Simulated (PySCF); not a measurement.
# C6H15AlN2 (AlMe2(amdMe)): what the fields show

Input file:

```
{"job": {"kind": "nmr", "xc": "PBE0", "basis": {"default": "pcSseg-1", "Al": "pcSseg-2"}}, "charge": 0, "multiplicity": 1}
Al     1.055832    -0.005096     0.738838
C      0.924642    -0.032409     2.701488
H     -0.118656     0.036953     3.051436
H      1.482528     0.800340     3.163955
H      1.349168    -0.960955     3.121771
C      2.815329     0.003082    -0.143250
H      2.732894    -0.064715    -1.240755
H      3.446628    -0.838563     0.190937
H      3.381078     0.923527     0.084530
N     -0.287779     1.099912    -0.158695
C     -0.708126     2.436560    -0.449695
C     -0.908836     0.006805    -0.589068
C     -2.127650     0.016275    -1.455395
N     -0.291504    -1.094335    -0.175861
C     -0.708822    -2.425156    -0.496271
H     -0.755502     2.647621    -1.534131
H      0.010404     3.145851    -0.015886
H     -1.698537     2.680929    -0.020774
H     -1.826864     0.043671    -2.515472
H     -2.747174     0.901418    -1.260870
H     -2.733235    -0.886276    -1.302097
H     -0.003182    -3.142959    -0.055382
H     -0.730402    -2.620662    -1.584529
H     -1.709897    -2.672338    -0.094846
```

Run with:

```sh
OMP_NUM_THREADS=2 python probes_run.py task.json out
```

Geometry: PBE0-D3(BJ)/def2-SVP.

Computed with PBE0/pcSseg-1 Al:pcSseg-2, SCF density, gas phase, non-relativistic (PySCF 2.14.0).

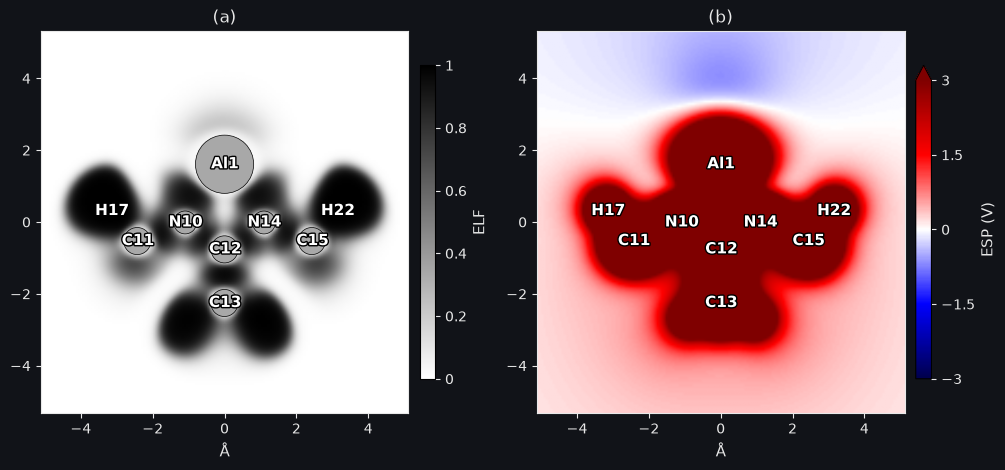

Figure 1. (a) ELF; (b) molecular electrostatic potential on the plane of atoms N10, C11 and H17. Grey discs cover the atomic cores in the ELF map.

> Describe what can be read from this map.

The plane passes through Al, N, C and H nuclei. C–N (1.33 Å): the ELF peaks at about 0.90 between the atoms, as expected for localised, covalent bonding. C–C (1.50 Å): the ELF peaks at about 0.95 between the atoms; a covalent bond. Al–N (1.96 Å): the ELF peaks at about 0.90 in the valence shell of N, 0.7 Å from its nucleus, and is about 0.70 at the midpoint. C–H (1.10 Å): the ELF climbs to about 1 towards the hydrogen, as it does in any bond to H: an ordinary covalent bond to hydrogen. C–N (1.43 Å): the ELF peaks at about 0.95 between the atoms (localised, covalent bonding). In this plane, outside the dense part of the molecule, the potential is most negative (−0.7 V) near C6, which lies off the plane.

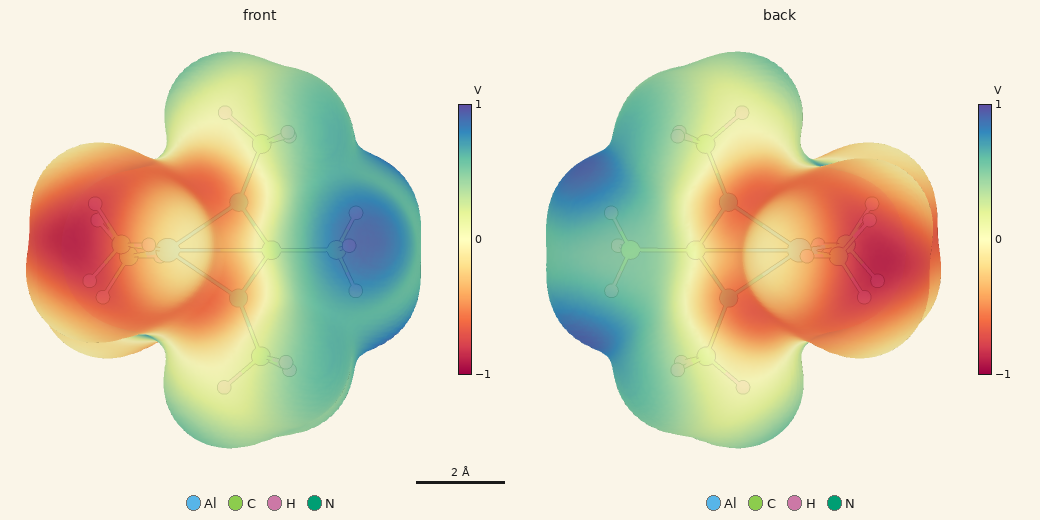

Figure 2. The electrostatic potential painted on the density surface at 0.001 e/bohr³, seen from the front and from behind; red is negative and blue positive.

> Where is the surface potential most negative and most positive?

The most negative region (about −0.9 V) lies over C2 and C6, the most positive (about +0.9 V) over H19, H20 and H21.

> What dipole moment does the calculation give?

Its dipole moment is 3.97 D.

Run time: the PBE0/pcSseg-1 Al:pcSseg-2 NMR shielding run behind this (24 atoms in its input) took 42 s (wall time) on 2 threads of Intel Xeon Platinum 8488C, with a peak memory of 2.1 GiB. The host was shared with other jobs.
